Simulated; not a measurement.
# CBrCuO: geometry at several levels

Aim: geometry at several levels, for CBrCuO, with the cost of each level.

Program: an electronic-structure code. Level of theory: the levels named in each step. These are calculated values, not measurements.

## 1. The structure to begin with

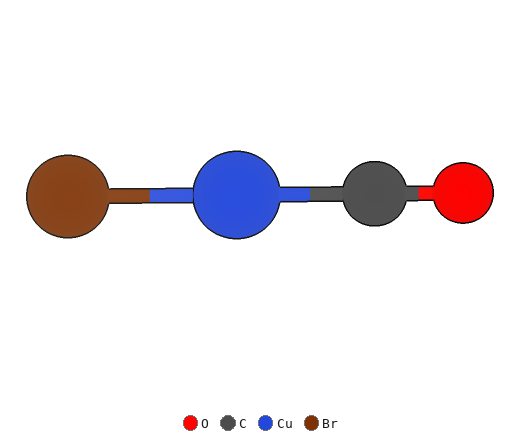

The starting structure, seen from a chosen angle (oxygen red, carbon dark grey, copper blue, bromine brown).

Structure file:

```xyz
4

O     0.0000    0.0000   -2.2832
C     0.0000    0.0000   -1.1463
Cu    0.0000    0.0000    0.6305
Br    0.0000    0.0000    2.7990
```

## 2. A rough first relaxation, PBE-D4/def2-SVP

Contents of input.yaml:

```yaml
crystal:
  periodic: [false, false, false]
  atoms:
    - { symbol: O, position_ang: [0.0, 0.0, -2.28316] }
    - { symbol: C, position_ang: [0.0, 0.0, -1.14631] }
    - { symbol: Cu, position_ang: [0.0, 0.0, 0.63046] }
    - { symbol: Br, position_ang: [0.0, 0.0, 2.79901] }
basis:
  gaussian: { orbitals: def2-SVP }
hamiltonian:
  xc: pbe
  dispersion: d4
relax:
  f_tol: 0.03
  max_steps: 200
```

Run with:

```console
$ dft run input.yaml --threads 4 --pin off --max-ram 10240MiB --backend cpu --events-out ev --progress --plain --runs-dir out
```

What it wrote:

```text
Warning: RAYON_NUM_THREADS=4 ignored (pool sized by the plan → 4); use --threads N
The last accepted step is kept in <dir> (removed where the run ends without a failure and the disk answers)
Engine: dft, aarch64-unknown-linux-gnu
Functional definition: PBE
  parameter kappa = 0.804
  parameter beta = 0.06672455060314922
  exchange = pbe_x(kappa = kappa, mu = beta*pi^2/3)
  correlation = pbe_c(beta = beta)
1030 factors; their error is unknown
mean field evaluation 1: about -117733.5789 eV, gradient 3.2e1 eV
mean field evaluation 2: about -117710.5717 eV, gradient 1.4e2 eV
mean field evaluation 4: about -117734.5618 eV, gradient 2.4e1 eV
mean field evaluation 8: about -117735.5176 eV, gradient 1.9e-1 eV
mean field evaluation 16: about -117735.4361 eV, gradient 4.9e-4 eV
mean field -117735.43607360 eV, -4326.6974717599 hartree, gradient 6.3e-5 eV, S^2 0.000000; 0 other end points of the search recorded, 0 dependent functions left out
the calculation of the forces begins
reference -117735.43611925 eV, -4326.6974734376 hartree; 39, 39 occupied and 52, 52 virtual orbitals, 1030 factors
relax step   1: F+E_penalty+E_count = -117735.52748653 eV  Δ(F+E_penalty+E_count) = +0.000e0 eV  max|allowed force component| = 1.455e0 eV/Å  Δτ_max = 0.0000 Å  (29 SCF iters, accepted)
these checks for a lower state are left out or cut short: starts, cluster_reference, orbital_swaps, neighbouring_geometries, increment
1030 factors; their error is unknown
mean field -117735.46063300 eV, -4326.6983743013 hartree, gradient 1.4e-5 eV, S^2 0.000000; 0 other end points of the search recorded, 0 dependent functions left out
the calculation of the forces begins
reference -117735.46067882 eV, -4326.6983759851 hartree; 39, 39 occupied and 52, 52 virtual orbitals, 1030 factors
relax step   2: F+E_penalty+E_count = -117735.55138374 eV  Δ(F+E_penalty+E_count) = -2.390e-2 eV  max|allowed force component| = 1.328e-1 eV/Å  Δτ_max = 0.0325 Å  (34 SCF iters, accepted)
these checks for a lower state are left out or cut short: starts, cluster_reference, orbital_swaps, neighbouring_geometries, increment
1030 factors; their error is unknown
mean field evaluation 32: about -117735.4619 eV, gradient 1.0e-3 eV
mean field -117735.46189553 eV, -4326.6984206985 hartree, gradient 1.4e-5 eV, S^2 0.000000; 0 other end points of the search recorded, 0 dependent functions left out
the calculation of the forces begins
reference -117735.46194151 eV, -4326.6984223880 hartree; 39, 39 occupied and 52, 52 virtual orbitals, 1030 factors
relax step   3: F+E_penalty+E_count = -117735.55244186 eV  Δ(F+E_penalty+E_count) = -1.058e-3 eV  max|allowed force component| = 8.279e-2 eV/Å  Δτ_max = 0.0092 Å  (33 SCF iters, accepted)
these checks for a lower state are left out or cut short: starts, cluster_reference, orbital_swaps, neighbouring_geometries, increment
1030 factors; their error is unknown
mean field -117735.46210426 eV, -4326.6984283690 hartree, gradient 1.4e-5 eV, S^2 0.000000; 0 other end points of the search recorded, 0 dependent functions left out
the calculation of the forces begins
reference -117735.46215039 eV, -4326.6984300644 hartree; 39, 39 occupied and 52, 52 virtual orbitals, 1030 factors
relax step   4: F+E_penalty+E_count = -117735.55257926 eV  Δ(F+E_penalty+E_count) = -1.374e-4 eV  max|allowed force component| = 1.666e-2 eV/Å  Δτ_max = 0.0021 Å  (34 SCF iters, accepted)
1030 factors; their error is unknown
mean field -117735.46210426 eV, -4326.6984283690 hartree, gradient 1.7e-5 eV, S^2 0.000000; 1 other end points of the search recorded, 0 dependent functions left out
the calculation of the forces begins
reference -117735.46215039 eV, -4326.6984300644 hartree; 39, 39 occupied and 52, 52 virtual orbitals, 1030 factors
Total energy: -117735.55262540 eV, -4326.7017549595 hartree
Atom 0 at    -0.000000     0.000000    -2.310235 Å, force    -0.000000     0.000000     0.005720 eV/Å
Atom 1 at     0.000000     0.000000    -1.161276 Å, force     0.000000    -0.000000    -0.016657 eV/Å
Atom 2 at     0.000000    -0.000000     0.628668 Å, force    -0.000000     0.000000     0.015091 eV/Å
Atom 3 at    -0.000000     0.000000     2.842843 Å, force     0.000000    -0.000000    -0.004154 eV/Å
Dipole moment:     0.000000    -0.000000    -0.767262 e Å
```

It took 4.8 s on 4 threads of Arm Neoverse V2, shared host; peak memory 0.15 GiB.

Step by step:

| step | E - E(step 1) (eV) | largest force component (eV/Å) |
| --- | --- | --- |
| 1 | 0.0000 | 1.4545 |
| 2 | -0.0239 | 0.1328 |
| 3 | -0.0250 | 0.0828 |
| 4 | -0.0251 | 0.0167 |

Step 1 is the start.

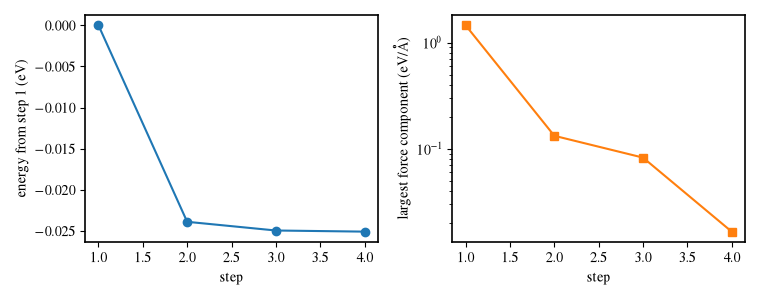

Energy and largest force along the relaxation.

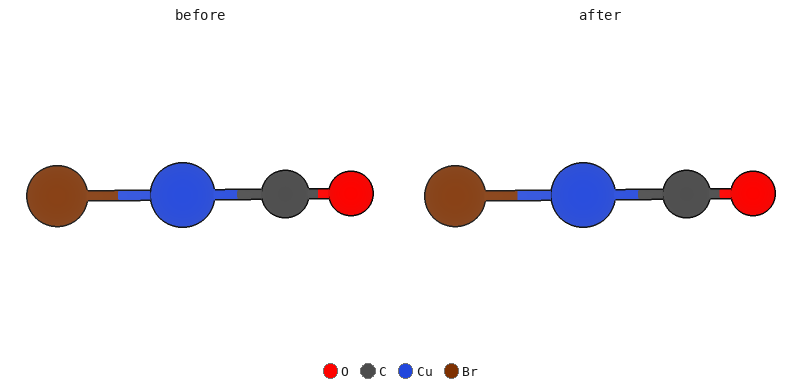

The structure before (left) and after (right) the relaxation, drawn at the same scale.

Before: Bond lengths: O1–C2 1.137 Å, C2–Cu3 1.777 Å, Cu3–Br4 2.169 Å. Angles: O1–C2–Cu3 180.0°, C2–Cu3–Br4 180.0°.

After: Bond lengths: O1–C2 1.149 Å, C2–Cu3 1.790 Å, Cu3–Br4 2.214 Å. Angles: O1–C2–Cu3 180.0°, C2–Cu3–Br4 180.0°.

## 3. Relaxation, r2SCAN-D4/def2-TZVPP

Contents of input.yaml:

```yaml
crystal:
  periodic: [false, false, false]
  atoms:
    - { symbol: O, position_ang: [0.0, 0.0, -2.31023514] }
    - { symbol: C, position_ang: [0.0, 0.0, -1.16127587] }
    - { symbol: Cu, position_ang: [0.0, 0.0, 0.62866763] }
    - { symbol: Br, position_ang: [0.0, 0.0, 2.84284338] }
basis:
  gaussian: { orbitals: def2-TZVPP }
hamiltonian:
  xc: r2scan
  dispersion: d4
relax:
  f_tol: 0.002
  max_steps: 150
```

Run with:

```console
$ dft run input.yaml --threads 4 --pin off --max-ram 10240MiB --backend cpu --events-out ev --progress --plain --runs-dir out
```

What it wrote:

```text
Warning: RAYON_NUM_THREADS=4 ignored (pool sized by the plan → 4); use --threads N
[... 2 set-up lines as earlier in the session ...]
Functional definition: r2SCAN
  parameter k0 = 0.174
  parameter k1 = 0.065
  parameter a1 = 4.9479
  exchange = r2scan_x(k0 = k0, k1 = k1, a1 = a1)
  correlation = r2scan_c
1212 factors; their error is unknown
mean field evaluation 1: about -117770.1796 eV, gradient 4.4e1 eV
mean field evaluation 2: about -117736.7793 eV, gradient 2.1e2 eV
mean field evaluation 4: about -117771.9055 eV, gradient 2.3e1 eV
mean field evaluation 8: about -117772.6824 eV, gradient 1.9e-1 eV
mean field evaluation 16: about -117772.6343 eV, gradient 1.7e-3 eV
mean field -117772.63428013 eV, -4328.0644806362 hartree, gradient 4.0e-5 eV, S^2 0.000000; 0 other end points of the search recorded, 0 dependent functions left out
the calculation of the forces begins
reference -117772.63429304 eV, -4328.0644811105 hartree; 39, 39 occupied and 135, 135 virtual orbitals, 1212 factors
relax step   1: F+E_penalty+E_count = -117772.65448123 eV  Δ(F+E_penalty+E_count) = +0.000e0 eV  max|allowed force component| = 1.721e0 eV/Å  Δτ_max = 0.0000 Å  (32 SCF iters, accepted)
these checks for a lower state are left out or cut short: starts, cluster_reference, orbital_swaps, neighbouring_geometries, increment
1212 factors; their error is unknown
mean field -117772.65182505 eV, -4328.0651254001 hartree, gradient 1.9e-5 eV, S^2 0.000000; 0 other end points of the search recorded, 0 dependent functions left out
the calculation of the forces begins
reference -117772.65183797 eV, -4328.0651258750 hartree; 39, 39 occupied and 135, 135 virtual orbitals, 1212 factors
relax step   2: F+E_penalty+E_count = -117772.67210568 eV  Δ(F+E_penalty+E_count) = -1.762e-2 eV  max|allowed force component| = 8.936e-2 eV/Å  Δτ_max = 0.0194 Å  (36 SCF iters, accepted)
these checks for a lower state are left out or cut short: starts, cluster_reference, orbital_swaps, neighbouring_geometries, increment
1212 factors; their error is unknown
mean field evaluation 32: about -117772.6523 eV, gradient 1.6e-5 eV
mean field -117772.65228550 eV, -4328.0651423213 hartree, gradient 1.8e-5 eV, S^2 0.000000; 0 other end points of the search recorded, 0 dependent functions left out
the calculation of the forces begins
reference -117772.65229843 eV, -4328.0651427962 hartree; 39, 39 occupied and 135, 135 virtual orbitals, 1212 factors
relax step   3: F+E_penalty+E_count = -117772.67259048 eV  Δ(F+E_penalty+E_count) = -4.848e-4 eV  max|allowed force component| = 7.782e-2 eV/Å  Δτ_max = 0.0057 Å  (37 SCF iters, accepted)
these checks for a lower state are left out or cut short: starts, cluster_reference, orbital_swaps, neighbouring_geometries, increment
1212 factors; their error is unknown
mean field -117772.65234559 eV, -4328.0651445295 hartree, gradient 1.8e-5 eV, S^2 0.000000; 0 other end points of the search recorded, 0 dependent functions left out
the calculation of the forces begins
reference -117772.65235852 eV, -4328.0651450046 hartree; 39, 39 occupied and 135, 135 virtual orbitals, 1212 factors
relax step   4: F+E_penalty+E_count = -117772.67265425 eV  Δ(F+E_penalty+E_count) = -6.378e-5 eV  max|allowed force component| = 4.070e-2 eV/Å  Δτ_max = 0.0018 Å  (37 SCF iters, accepted)
these checks for a lower state are left out or cut short: starts, cluster_reference, orbital_swaps, neighbouring_geometries, increment
1212 factors; their error is unknown
mean field -117772.65236530 eV, -4328.0651452539 hartree, gradient 6.6e-5 eV, S^2 0.000000; 0 other end points of the search recorded, 0 dependent functions left out
the calculation of the forces begins
reference -117772.65237823 eV, -4328.0651457290 hartree; 39, 39 occupied and 135, 135 virtual orbitals, 1212 factors
relax step   5: F+E_penalty+E_count = -117772.67267936 eV  Δ(F+E_penalty+E_count) = -2.511e-5 eV  max|allowed force component| = 1.125e-3 eV/Å  Δτ_max = 0.0014 Å  (24 SCF iters, accepted)
1212 factors; their error is unknown
mean field evaluation 64: about -117772.6524 eV, gradient 1.8e-2 eV
mean field -117772.65236530 eV, -4328.0651452539 hartree, gradient 6.6e-5 eV, S^2 0.000000; 1 other end points of the search recorded, 0 dependent functions left out
the calculation of the forces begins
reference -117772.65237823 eV, -4328.0651457290 hartree; 39, 39 occupied and 135, 135 virtual orbitals, 1212 factors
Total energy: -117772.67269229 eV, -4328.0658922569 hartree
Atom 0 at    -0.000000     0.000000    -2.287281 Å, force    -0.000000    -0.000000     0.000923 eV/Å
Atom 1 at     0.000000    -0.000000    -1.153549 Å, force     0.000000    -0.000000    -0.001125 eV/Å
Atom 2 at     0.000000    -0.000000     0.624456 Å, force    -0.000000     0.000000    -0.000072 eV/Å
Atom 3 at    -0.000000     0.000000     2.816374 Å, force     0.000000    -0.000000     0.000274 eV/Å
Dipole moment:    -0.000000     0.000000    -0.802432 e Å
```

Wall time 21 s (4 threads of Arm Neoverse V2, shared host); peak memory 0.27 GiB.

The steps of the relaxation:

| step | E - E(step 1) (eV) | largest force component (eV/Å) |
| --- | --- | --- |
| 1 | 0.0000 | 1.7213 |
| 2 | -0.0176 | 0.0894 |
| 3 | -0.0181 | 0.0778 |
| 4 | -0.0182 | 0.0407 |
| 5 | -0.0182 | 0.0011 |

Step 1 is the start.

Before: Bond lengths: O1–C2 1.149 Å, C2–Cu3 1.790 Å, Cu3–Br4 2.214 Å. Angles: O1–C2–Cu3 180.0°, C2–Cu3–Br4 180.0°.

After: Bond lengths: O1–C2 1.134 Å, C2–Cu3 1.778 Å, Cu3–Br4 2.192 Å. Angles: O1–C2–Cu3 180.0°, C2–Cu3–Br4 180.0°.

## 4. Relaxation, B3LYP-D4/def2-TZVPP

Changes to input.yaml since step 3:

```diff
@@ -10,3 +10,3 @@
 hamiltonian:
-  xc: r2scan
+  xc: { name: B3LYP }
   dispersion: d4
```

Run with:

```console
$ dft run input.yaml --threads 4 --pin off --max-ram 10240MiB --backend cpu --events-out ev --progress --plain --runs-dir out
```

What it wrote:

```text
Warning: RAYON_NUM_THREADS=4 ignored (pool sized by the plan → 4); use --threads N
[... 2 set-up lines as earlier in the session ...]
Functional definition: B3LYP
  parameter a0 = 0.2
  parameter ax = 0.72
  parameter ac = 0.81
  exchange = (1 - a0 - ax)*slater_x + ax*b88_x + a0*exact_x
  correlation = (1 - ac)*vwn_rpa_c + ac*lyp_c
1317 factors; their error is unknown
mean field evaluation 1: about -117773.2316 eV, gradient 5.1e1 eV
mean field evaluation 2: about -117720.6825 eV, gradient 2.6e2 eV
mean field evaluation 4: about -117775.8931 eV, gradient 2.1e1 eV
mean field evaluation 8: about -117776.4196 eV, gradient 1.0e-1 eV
mean field evaluation 16: about -117776.7949 eV, gradient 2.3e-5 eV
mean field -117776.79488805 eV, -4328.2173801570 hartree, gradient 2.3e-5 eV, S^2 0.000000; 0 other end points of the search recorded, 0 dependent functions left out
the calculation of the forces begins
reference -117776.79512165 eV, -4328.2173887416 hartree; 39, 39 occupied and 135, 135 virtual orbitals, 1317 factors
relax step   1: F+E_penalty+E_count = -117776.94409631 eV  Δ(F+E_penalty+E_count) = +0.000e0 eV  max|allowed force component| = 2.923e0 eV/Å  Δτ_max = 0.0000 Å  (33 SCF iters, accepted)
these checks for a lower state are left out or cut short: starts, cluster_reference, orbital_swaps, neighbouring_geometries, increment
1317 factors; their error is unknown
mean field -117776.82720457 eV, -4328.2185677673 hartree, gradient 2.4e-5 eV, S^2 0.000000; 0 other end points of the search recorded, 0 dependent functions left out
the calculation of the forces begins
reference -117776.82743785 eV, -4328.2185763400 hartree; 39, 39 occupied and 135, 135 virtual orbitals, 1317 factors
relax step   2: F+E_penalty+E_count = -117776.97620791 eV  Δ(F+E_penalty+E_count) = -3.211e-2 eV  max|allowed force component| = 5.056e-1 eV/Å  Δτ_max = 0.0115 Å  (37 SCF iters, accepted)
these checks for a lower state are left out or cut short: starts, cluster_reference, orbital_swaps, neighbouring_geometries, increment
1317 factors; their error is unknown
mean field evaluation 32: about -117776.8321 eV, gradient 2.2e-5 eV
mean field -117776.83207371 eV, -4328.2187467049 hartree, gradient 2.2e-5 eV, S^2 0.000000; 0 other end points of the search recorded, 0 dependent functions left out
the calculation of the forces begins
reference -117776.83230701 eV, -4328.2187552782 hartree; 39, 39 occupied and 135, 135 virtual orbitals, 1317 factors
relax step   3: F+E_penalty+E_count = -117776.98051790 eV  Δ(F+E_penalty+E_count) = -4.310e-3 eV  max|allowed force component| = 1.163e-1 eV/Å  Δτ_max = 0.0098 Å  (38 SCF iters, accepted)
these checks for a lower state are left out or cut short: starts, cluster_reference, orbital_swaps, neighbouring_geometries, increment
1317 factors; their error is unknown
mean field -117776.83281732 eV, -4328.2187740320 hartree, gradient 2.1e-5 eV, S^2 0.000000; 0 other end points of the search recorded, 0 dependent functions left out
the calculation of the forces begins
reference -117776.83305063 eV, -4328.2187826061 hartree; 39, 39 occupied and 135, 135 virtual orbitals, 1317 factors
relax step   4: F+E_penalty+E_count = -117776.98101037 eV  Δ(F+E_penalty+E_count) = -4.925e-4 eV  max|allowed force component| = 1.241e-2 eV/Å  Δτ_max = 0.0044 Å  (38 SCF iters, accepted)
these checks for a lower state are left out or cut short: starts, cluster_reference, orbital_swaps, neighbouring_geometries, increment
1317 factors; their error is unknown
mean field -117776.83282477 eV, -4328.2187743059 hartree, gradient 2.0e-5 eV, S^2 0.000000; 0 other end points of the search recorded, 0 dependent functions left out
the calculation of the forces begins
reference -117776.83305809 eV, -4328.2187828799 hartree; 39, 39 occupied and 135, 135 virtual orbitals, 1317 factors
relax step   5: F+E_penalty+E_count = -117776.98101149 eV  Δ(F+E_penalty+E_count) = -1.122e-6 eV  max|allowed force component| = 5.083e-4 eV/Å  Δτ_max = 0.0002 Å  (38 SCF iters, accepted)
1317 factors; their error is unknown
mean field evaluation 64: about -117776.4567 eV, gradient 3.9e-1 eV
mean field -117776.83282477 eV, -4328.2187743059 hartree, gradient 2.0e-5 eV, S^2 0.000000; 1 other end points of the search recorded, 0 dependent functions left out
the calculation of the forces begins
reference -117776.83305809 eV, -4328.2187828799 hartree; 39, 39 occupied and 135, 135 virtual orbitals, 1317 factors
Total energy: -117776.98124480 eV, -4328.2242286413 hartree
Atom 0 at     0.000000    -0.000000    -2.313116 Å, force    -0.000000    -0.000000    -0.000419 eV/Å
Atom 1 at    -0.000000     0.000000    -1.186642 Å, force    -0.000000     0.000000     0.000405 eV/Å
Atom 2 at    -0.000000     0.000000     0.640139 Å, force     0.000000     0.000000     0.000508 eV/Å
Atom 3 at     0.000000    -0.000000     2.859618 Å, force    -0.000000    -0.000000    -0.000495 eV/Å
Dipole moment:    -0.000000    -0.000000    -0.971290 e Å
```

It took 21 s on 4 threads of Arm Neoverse V2, shared host; peak memory 0.49 GiB.

The steps of the relaxation:

```csv
step,E - E(step 1) (eV),largest force component (eV/Å)
1,0.0000,2.9230
2,-0.0321,0.5056
3,-0.0364,0.1163
4,-0.0369,0.0124
5,-0.0369,0.0005
```

Step 1 is the start.

Before: Bond lengths: O1–C2 1.149 Å, C2–Cu3 1.790 Å, Cu3–Br4 2.214 Å. Angles: O1–C2–Cu3 180.0°, C2–Cu3–Br4 180.0°.

After: Bond lengths: O1–C2 1.126 Å, C2–Cu3 1.827 Å, Cu3–Br4 2.219 Å. Angles: O1–C2–Cu3 180.0°, C2–Cu3–Br4 180.0°.

## 5. The levels compared

| level | O1–C2 (Å) | C2–Cu3 (Å) | Cu3–Br4 (Å) | rotational constants (MHz) | dipole (D) | CPU time |
| --- | --- | --- | --- | --- | --- | --- |
| r2SCAN-D4/def2-TZVPP | 1.1337 | 1.7780 | 2.1919 | 1036.2 | 3.85 | 81 s |
| B3LYP-D4/def2-TZVPP | 1.1265 | 1.8268 | 2.2195 | 1006.4 | 4.67 | 79 s |

Constants are for the commonest isotopes at the equilibrium geometry; times are CPU times of the relaxations.

## 6. What came out

```
                      quantity    value
  O1–C2 at B3LYP-D4/def2-TZVPP  1.126 Å
 C2–Cu3 at B3LYP-D4/def2-TZVPP  1.827 Å
Cu3–Br4 at B3LYP-D4/def2-TZVPP  2.219 Å
```

What this shows: The O–C distance spreads over 0.007 Å, from B3LYP-D4/def2-TZVPP (shortest) to r2SCAN-D4/def2-TZVPP.
